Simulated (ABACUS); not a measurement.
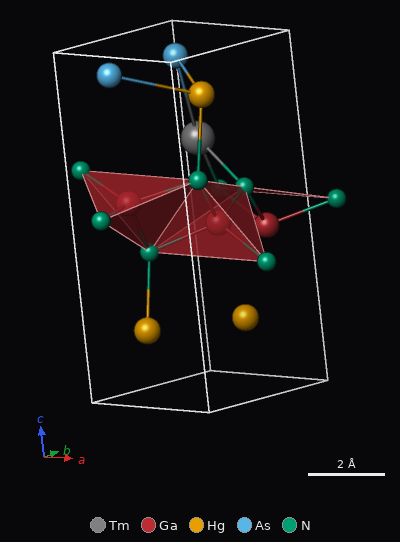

*The structure as given in the input (polyhedral view of the cell of the calculation, seen slightly off an axis; polyhedra are completed across the faces of the cell). An atom can appear more than once, as a periodic image.*

**TmGa$_{3}$Hg$_{3}$As$_{2}$N$_{4}$: band-structure run (part 1 of 3)**

System: TmGa$_{3}$Hg$_{3}$As$_{2}$N$_{4}$ (13 atoms in the cell).
Method: Kohn-Sham DFT of a periodic cell, PBE, PseudoDojo NC SR 0.4.1 PBE standard, lanthanides 3+ (f in core), no spin polarisation (ABACUS 3.10.1).

The structure was built on a prototype by a generator; it need not be a known phase. It belongs to a series of runs on one base structure; here: bands on the converged density.

**Input**
```
INPUT_PARAMETERS
suffix              TmGa3Hg3As2N4
calculation         nscf
basis_type          pw
pseudo_dir          ./
symmetry            -1
dft_functional      pbe
ecutwfc             84.0
pseudo_rcut         10
nspin               1
nbands              102
ks_solver           dav
smearing_method     fd
smearing_sigma      0.00367493
scf_thr             1e-08
scf_nmax            100
mixing_type         broyden
mixing_beta         0.7
init_chg            file
pw_diag_thr         1e-07
out_band            1
kpar                8
```

**File STRU**
```
ATOMIC_SPECIES
Tm 168.9342 Tm.upf
Ga 69.7230 Ga.upf
Hg 200.5920 Hg.upf
As 74.9216 As.upf
N 14.0070 N.upf

LATTICE_CONSTANT
1.8897261246

LATTICE_VECTORS
3.3629400000 0.0034600000 0.0297700000
-0.0355100000 8.2407300000 0.0576400000
-0.3959300000 -2.7550000000 9.5863200000

ATOMIC_POSITIONS
Direct

Tm
0.0
1
0.2956900000 0.8245900000 0.6887100000 1 1 1

Ga
0.0
3
0.2826500000 0.2108800000 0.5578000000 1 1 1
0.7733800000 0.8554100000 0.4503300000 1 1 1
0.7778900000 0.4578200000 0.4945400000 1 1 1

Hg
0.0
3
0.6109800000 0.7530600000 0.1913500000 1 1 1
0.2778700000 0.2545500000 0.1902100000 1 1 1
0.8092000000 0.4053800000 0.8659800000 1 1 1

As
0.0
2
0.2966900000 0.1545400000 0.9294000000 1 1 1
0.3238700000 0.6884200000 0.9374000000 1 1 1

N
0.0
4
0.7901900000 0.3180200000 0.6283800000 1 1 1
0.7846200000 0.6966400000 0.5745700000 1 1 1
0.2782100000 0.9729700000 0.5295300000 1 1 1
0.2691300000 0.3512800000 0.4060700000 1 1 1
```

**File KPT**
```
K_POINTS
11
Line
0.00000000 -0.50000000 0.00000000 6 // X
0.00000000 0.00000000 0.00000000 6 // G
0.50000000 0.00000000 0.00000000 1 // Y
0.50000000 -0.50000000 0.00000000 6 // L
0.00000000 0.00000000 0.00000000 6 // G
-0.50000000 0.00000000 0.50000000 1 // Z
-0.50000000 -0.50000000 0.50000000 6 // N
0.00000000 0.00000000 0.00000000 6 // G
0.00000000 0.00000000 0.50000000 1 // M
0.00000000 -0.50000000 0.50000000 6 // R
0.00000000 0.00000000 0.00000000 1 // G
```

Hardware: 8 threads of Intel Xeon (Granite Rapids), 32 GiB of memory available, shared host.

Command:
```bash
OMP_NUM_THREADS=1 mpirun -np 8 abacus > log
```

**Log**
```
ABACUS v3.10.1

               Atomic-orbital Based Ab-initio Computation at UStc

 ------------------------------------------------------------------------------------

 READING GENERAL INFORMATION
                           global_out_dir = OUT.TmGa3Hg3As2N4/
                           global_in_card = INPUT
                               pseudo_dir = ./
                              orbital_dir =
                                    DSIZE = 8
                                    GSIZE = 1

 READING UNITCELL INFORMATION
                                    ntype = 5
                  lattice constant (Bohr) = 1.88973
              lattice constant (Angstrom) = 1

 READING ATOM TYPE 1
                               atom label = Tm
                      L=0, number of zeta = 1
                      L=1, number of zeta = 1
                      L=2, number of zeta = 1
             number of atom for this type = 1

 READING ATOM TYPE 2
                               atom label = Ga
                      L=0, number of zeta = 1
                      L=1, number of zeta = 1
                      L=2, number of zeta = 1
             number of atom for this type = 3

 READING ATOM TYPE 3
                               atom label = Hg
                      L=0, number of zeta = 1
                      L=1, number of zeta = 1
                      L=2, number of zeta = 1
             number of atom for this type = 3

 READING ATOM TYPE 4
                               atom label = As
                      L=0, number of zeta = 1
                      L=1, number of zeta = 1
                      L=2, number of zeta = 1
             number of atom for this type = 2

 READING ATOM TYPE 5
                               atom label = N
                      L=0, number of zeta = 1
                      L=1, number of zeta = 1
                      L=2, number of zeta = 1
             number of atom for this type = 4

                        TOTAL ATOM NUMBER = 13
DIRECT COORDINATES
    atom                   x                   y                   z     mag                  vx                  vy                  vz
taud_Tm1            0.2956900000        0.8245900000        0.6887100000  0.0000        0.0000000000        0.0000000000        0.0000000000
taud_Ga1            0.2826500000        0.2108800000        0.5578000000  0.0000        0.0000000000        0.0000000000        0.0000000000
taud_Ga2            0.7733800000        0.8554100000        0.4503300000  0.0000        0.0000000000        0.0000000000        0.0000000000
taud_Ga3            0.7778900000        0.4578200000        0.4945400000  0.0000        0.0000000000        0.0000000000        0.0000000000
taud_Hg1            0.6109800000        0.7530600000        0.1913500000  0.0000        0.0000000000        0.0000000000        0.0000000000
taud_Hg2            0.2778700000        0.2545500000        0.1902100000  0.0000        0.0000000000        0.0000000000        0.0000000000
taud_Hg3            0.8092000000        0.4053800000        0.8659800000  0.0000        0.0000000000        0.0000000000        0.0000000000
taud_As1            0.2966900000        0.1545400000        0.9294000000  0.0000        0.0000000000        0.0000000000        0.0000000000
taud_As2            0.3238700000        0.6884200000        0.9374000000  0.0000        0.0000000000        0.0000000000        0.0000000000
taud_N1            0.7901900000        0.3180200000        0.6283800000  0.0000        0.0000000000        0.0000000000        0.0000000000
taud_N2            0.7846200000        0.6966400000        0.5745700000  0.0000        0.0000000000        0.0000000000        0.0000000000
taud_N3            0.2782100000        0.9729700000        0.5295300000  0.0000        0.0000000000        0.0000000000        0.0000000000
taud_N4            0.2691300000        0.3512800000        0.4060700000  0.0000        0.0000000000        0.0000000000        0.0000000000

                          Volume (Bohr^3) = 1797.09
                             Volume (A^3) = 266.301

 Lattice vectors: (Cartesian coordinate: in unit of a_0)
             +3.36294            +0.00346            +0.02977
             -0.03551            +8.24073            +0.05764
             -0.39593              -2.755            +9.58632
 Reciprocal vectors: (Cartesian coordinate: in unit of 2 pi/a_0)
            +0.297246         +0.00119259          +0.0126195
         -0.000432536           +0.121103          +0.0347859
         -0.000920487        -0.000731866           +0.104067
 The esolver type has been set to : ksdft_pw

                PAO radial cut off (Bohr) = 10

 Read in pseudopotential file is Tm.upf
                     pseudopotential type = NC
          exchange-correlation functional = PBE
                 nonlocal core correction = 1
                        valence electrons = 11
                                     lmax = 3
                           number of zeta = 4
                     number of projectors = 7
                           L of projector = 0
                           L of projector = 0
                           L of projector = 1
                           L of projector = 1
                           L of projector = 2
                           L of projector = 2
                           L of projector = 3
                PAO radial cut off (Bohr) = 10

 Read in pseudopotential file is Ga.upf
                     pseudopotential type = NC
          exchange-correlation functional = PBE
                 nonlocal core correction = 1
                        valence electrons = 13
                                     lmax = 2
                           number of zeta = 3
                     number of projectors = 6
                           L of projector = 0
                           L of projector = 0
                           L of projector = 1
                           L of projector = 1
                           L of projector = 2
                           L of projector = 2
                PAO radial cut off (Bohr) = 10

 Read in pseudopotential file is Hg.upf
                     pseudopotential type = NC
          exchange-correlation functional = PBE
                 nonlocal core correction = 1
                        valence electrons = 20
                                     lmax = 3
                           number of zeta = 4
                     number of projectors = 7
                           L of projector = 0
                           L of projector = 0
                           L of projector = 1
                           L of projector = 1
                           L of projector = 2
                           L of projector = 2
                           L of projector = 3
                PAO radial cut off (Bohr) = 10

 Read in pseudopotential file is As.upf
                     pseudopotential type = NC
          exchange-correlation functional = PBE
                 nonlocal core correction = 1
                        valence electrons = 15
                                     lmax = 2
                           number of zeta = 3
                     number of projectors = 6
                           L of projector = 0
                           L of projector = 0
                           L of projector = 1
                           L of projector = 1
                           L of projector = 2
                           L of projector = 2
                PAO radial cut off (Bohr) = 10

 Read in pseudopotential file is N.upf
                     pseudopotential type = NC
          exchange-correlation functional = PBE
                 nonlocal core correction = 1
                        valence electrons = 5
                                     lmax = 1
                           number of zeta = 2
                     number of projectors = 4
                           L of projector = 0
                           L of projector = 0
                           L of projector = 1
                           L of projector = 1
     initial pseudo atomic orbital number = 101

 SETUP THE ELECTRONS NUMBER
            electron number of element Tm = 11
      total electron number of element Tm = 11
            electron number of element Ga = 13
      total electron number of element Ga = 39
            electron number of element Hg = 20
      total electron number of element Hg = 60
            electron number of element As = 15
      total electron number of element As = 30
             electron number of element N = 5
       total electron number of element N = 20
            AUTOSET number of electrons:  = 160
                           occupied bands = 80
                                   NBANDS = 102
                                   NLOCAL = 117

%%%%%%%%%%%%%%%%%%%%%%%%%%%%%%%%%%%%%%%%%%%%%%%%%%%%%%%%%%%%%%%%%%%%%%%%%%%%%%%%%%%%%%%%%%%%%%%%%%%%%%%%%%
 Warning: the number of valence electrons in pseudopotential > 3 for Ga: [Ar] 3d10 4s2 4p1
 Warning: the number of valence electrons in pseudopotential > 12 for Hg: [Xe] 4f14 5d10 6s2
 Warning: the number of valence electrons in pseudopotential > 5 for As: [Ar] 3d10 4s2 4p3
 Pseudopotentials with additional electrons can yield (more) accurate outcomes, but may be less efficient.
 If you're confident that your chosen pseudopotential is appropriate, you can safely ignore this warning.
%%%%%%%%%%%%%%%%%%%%%%%%%%%%%%%%%%%%%%%%%%%%%%%%%%%%%%%%%%%%%%%%%%%%%%%%%%%%%%%%%%%%%%%%%%%%%%%%%%%%%%%%%%

 SETUP THE PLANE WAVE BASIS
 energy cutoff for charge/potential (unit:Ry) = 336
            fft grid for charge/potential = [ 40, 96, 120 ]
                        fft grid division = [ 1, 1, 1 ]
        big fft grid for charge/potential = [ 40, 96, 120 ]
                                     nbxx = 460800
                                     nrxx = 460800

 SETUP PLANE WAVES FOR CHARGE/POTENTIAL
                    number of plane waves = 186975
                         number of sticks = 2649

 PARALLEL PW FOR CHARGE/POTENTIAL
     PROC   COLUMNS(POT)             PW
        1           2649         186975
 --------------- sum -------------------
        1           2649         186975
                            number of |g| = 93488
                                  max |g| = 30.393
                                  min |g| = 0

----------- Double Check Mixing Parameters Begin ------------
mixing_type: broyden
mixing_beta: 0.7
mixing_gg0: 1
mixing_gg0_min: 0.1
mixing_ndim: 8
----------- Double Check Mixing Parameters End ------------

 SETUP K-POINTS
                                    nspin = 1
                                   nkstot = 46
K-POINTS DIRECT COORDINATES
 KPOINTS    DIRECT_X    DIRECT_Y    DIRECT_Z  WEIGHT
       1  0.00000000 -0.50000000  0.00000000  1.0000
       2  0.00000000 -0.41666667  0.00000000  1.0000
       3  0.00000000 -0.33333333  0.00000000  1.0000
       4  0.00000000 -0.25000000  0.00000000  1.0000
       5  0.00000000 -0.16666667  0.00000000  1.0000
       6  0.00000000 -0.08333333  0.00000000  1.0000
       7  0.00000000  0.00000000  0.00000000  1.0000
       8  0.08333333  0.00000000  0.00000000  1.0000
       9  0.16666667  0.00000000  0.00000000  1.0000
      10  0.25000000  0.00000000  0.00000000  1.0000
      11  0.33333333  0.00000000  0.00000000  1.0000
      12  0.41666667  0.00000000  0.00000000  1.0000
      13  0.50000000  0.00000000  0.00000000  1.0000
      14  0.50000000 -0.50000000  0.00000000  1.0000
      15  0.41666667 -0.41666667  0.00000000  1.0000
      16  0.33333333 -0.33333333  0.00000000  1.0000
      17  0.25000000 -0.25000000  0.00000000  1.0000
      18  0.16666667 -0.16666667  0.00000000  1.0000
      19  0.08333333 -0.08333333  0.00000000  1.0000
      20  0.00000000  0.00000000  0.00000000  1.0000
      21 -0.08333333  0.00000000  0.08333333  1.0000
      22 -0.16666667  0.00000000  0.16666667  1.0000
      23 -0.25000000  0.00000000  0.25000000  1.0000
      24 -0.33333333  0.00000000  0.33333333  1.0000
      25 -0.41666667  0.00000000  0.41666667  1.0000
      26 -0.50000000  0.00000000  0.50000000  1.0000
      27 -0.50000000 -0.50000000  0.50000000  1.0000
      28 -0.41666667 -0.41666667  0.41666667  1.0000
      29 -0.33333333 -0.33333333  0.33333333  1.0000
      30 -0.25000000 -0.25000000  0.25000000  1.0000
[... 16 further k points ...]

           k-point number in this process = 6
       minimum distributed K point number = 5

[... K-POINTS CARTESIAN COORDINATES: 6 rows ...]
```

Timing: the ABACUS run behind this (13 atoms in its input, one SCF iteration) took 1.8 min of wall time on 8 MPI ranks of Intel Xeon 6975P-C (Granite Rapids). The machine was shared with other jobs.
